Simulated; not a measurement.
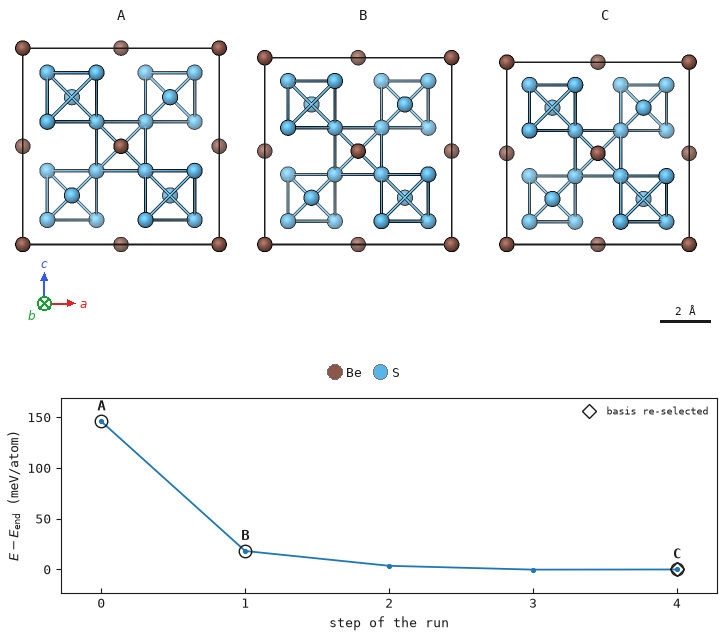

Frames of a relaxation of solid BeS5 (a generated structure, set up in F-43m) (coarse preliminary run), marked on the history of the run. The picture is a ball-and-stick view of the conventional cell (4 times the calculation's cell), seen along the b axis. Lengths and directions refer to the drawn axes.

Computed with an electronic-structure code, DFT PBE, scalar-relativistic, plane waves, PAW.

The input:
```yaml
crystal:
  lattice:
    - [0.0, 3.97857522, 3.97857522]
    - [3.97857522, 0.0, 3.97857522]
    - [3.97857522, 3.97857522, 0.0]
  atoms:
    - { symbol: Be, position: [0.0, 0.0, 0.0] }
    - { symbol: S, position: [0.375, 0.375, 0.875] }
    - { symbol: S, position: [0.375, 0.875, 0.375] }
    - { symbol: S, position: [0.875, 0.375, 0.375] }
    - { symbol: S, position: [0.375, 0.375, 0.375] }
    - { symbol: S, position: [0.75, 0.75, 0.75] }
basis:
  ecutwfc: 420
kpoints:
  mp_grid: { grid: [4, 4, 4] }
hamiltonian:
  xc: pbe
scf:
  occupations: { method: gaussian, width: 0.1 }
  lower_state_search: "off"
output:
  forces: true
  stress: true
  eigenvalues: true
relax:
  adjacent_minimum: "off"
  f_tol: 0.04
  max_steps: 70
  cell: { stress_tol: 0.4 }
```

Run as
```bash
dft run input.yaml --threads 1 --pin off --max-ram 2560MiB --backend cpu --events-out ev --progress --plain --runs-dir out
```

Question: What happens along the run?

Answer: Over 3 accepted moves (4 points after the start) the energy falls by 146 meV per atom. The largest force component goes from 0.024 to 0.005 eV/Å. The pressure goes from −9.09 to −0.23 GPa. At 1 point the geometry stayed and the basis and grid were re-selected for the new cell (energy shift of 0.1 meV per atom at most each time). No atom moves by more than 0.005 Å relative to the cell. The drawn cell changes as follows: a = b = c 7.957 → 7.388 Å (−7.2 %); the volume changes by −20.0 %. Near-neighbour distances that change, for instance: S2–S3 2.813 → 2.614 Å. The space group stays F-43m (No. 216). Energy changes below include the shifts from bases selected anew. From step 0 to 1: volume −13.9 %, energy −128 meV per atom. From step 1 to 4: volume −7.0 %, energy −18.2 meV per atom.

```csv
step,"E − E(0), meV/atom","largest force component, eV/Å","pressure, GPa","volume, Å³/atom",note
0,0.00,0.0241,-9.09,20.992,
1,-127.74,0.0143,-4.15,18.069,
2,-142.33,0.0179,2.26,16.182,
3,-146.09,0.0050,-0.23,16.800,
4,-145.95,0.0050,-0.23,16.800,"same geometry, new basis"
```

Run time: the PBE cell relaxation behind this (6 atoms in its input) needed 10 s on one thread of Intel Xeon Platinum 8259CL (Skylake/Cascade Lake), with a peak memory of 0.4 GiB. The host was shared, and the program was a development build.
